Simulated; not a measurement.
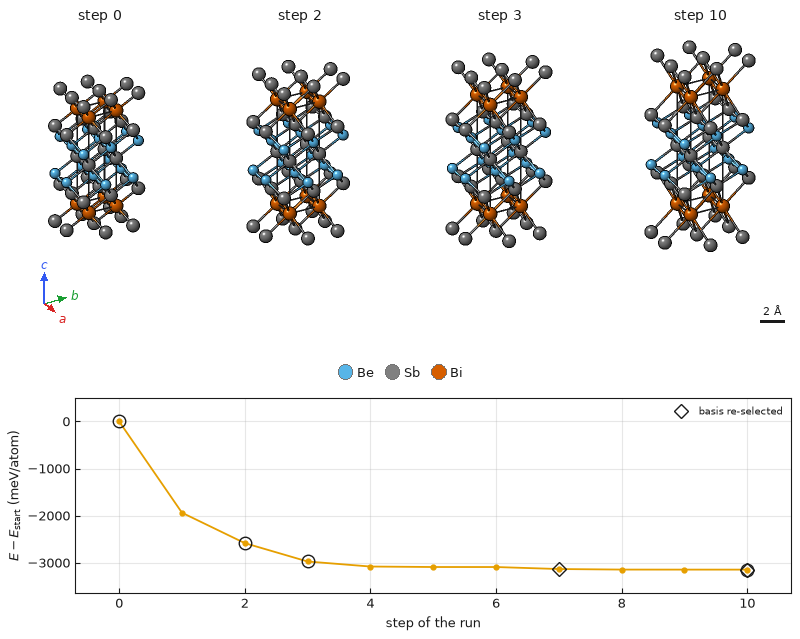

Frames of a relaxation of solid Be2BiSb3 (a generated structure, set up in P-3m1) (coarse preliminary run), marked on the history of the run. A ball-and-stick model of the cell of the calculation, seen slightly off an axis.

These are results of DFT PBE, scalar-relativistic, plane waves, PAW, not measurements. Set-up: plane-wave cutoff 420 eV; k-point mesh 6 × 6 × 2; occupations gaussian; smearing width 0.1 eV; no spin polarisation; cell and atoms relaxed; force threshold 0.04 eV/Å; at most 70 steps.

> What happens along the run?

The largest moves relative to the cell, 0.60 Å, are those of Sb atoms. By element the largest moves are Sb 0.60 Å, Be 0.15 Å. Bi stays in place. The volume changes by +68.2 %, with a = b 3.361 → 3.932 Å (+17.0 %), c 8.233 → 10.122 Å (+22.9 %). Among the contacts that change: Bi–Sb 2.377 → 3.223 Å, Be–Sb 2.377 → 2.741 Å, Be–Sb 2.377 → 2.585 Å. Among the angles between lasting bonds that change: Be–Sb–Bi 180.0° → 163.4°, Sb–Bi–Sb 90.0° → 104.8°, Sb–Bi–Sb 90.0° → 75.2°. The space group stays P-3m1 (No. 164). After 8 accepted moves (10 points after the start) the energy has fallen by 3145 meV per atom. The largest force component goes from 16 to 0.02 eV/Å. The pressure goes from 137.83 to −0.27 GPa. At 2 points the geometry stayed and the basis and grid were re-selected for the new cell (energy shift of 42.4 meV per atom at most each time). The run took 43 s on 1 thread of Intel(R) Xeon(R) Platinum 8259CL CPU @ 2.50GHz (Skylake/Cascade Lake) (shared host), peak memory 0.5 GiB. Energy changes below include the shifts from bases selected anew. From step 0 to 2: Sb atoms move most (0.30 Å), volume +27.5 %, energy −2582 meV per atom. From step 2 to 3: Sb atoms move most (0.10 Å), volume +12.2 %, energy −390 meV per atom. From step 3 to 10: Sb atoms move most (0.15 Å), volume +17.6 %, energy −172 meV per atom.

| step | E − E(0), meV/atom | largest force component, eV/Å | pressure, GPa | volume, Å³/atom | note |
| --- | --- | --- | --- | --- | --- |
| 0 | 0.00 | 16.3205 | 137.83 | 13.423 |  |
| 1 | -1936.82 | 6.2941 | 64.04 | 15.464 |  |
| 2 | -2582.38 | 3.2560 | 35.59 | 17.111 |  |
| 3 | -2972.39 | 1.1966 | 14.18 | 19.205 |  |
| 4 | -3079.30 | 0.4085 | 3.10 | 20.879 |  |
| 5 | -3089.45 | 0.0917 | 0.36 | 21.388 |  |
| 6 | -3089.84 | 0.0128 | 0.00 | 21.453 |  |
| 7 | -3132.29 | 0.0064 | 3.52 | 21.453 | same geometry, new basis |
| 8 | -3143.86 | 0.0324 | 0.63 | 22.306 |  |
| 9 | -3144.59 | 0.0197 | -0.25 | 22.583 |  |
| 10 | -3144.85 | 0.0195 | -0.27 | 22.583 | same geometry, new basis |

Limits of the set-up: the k-point mesh may be coarse for a cell with partly filled bands.
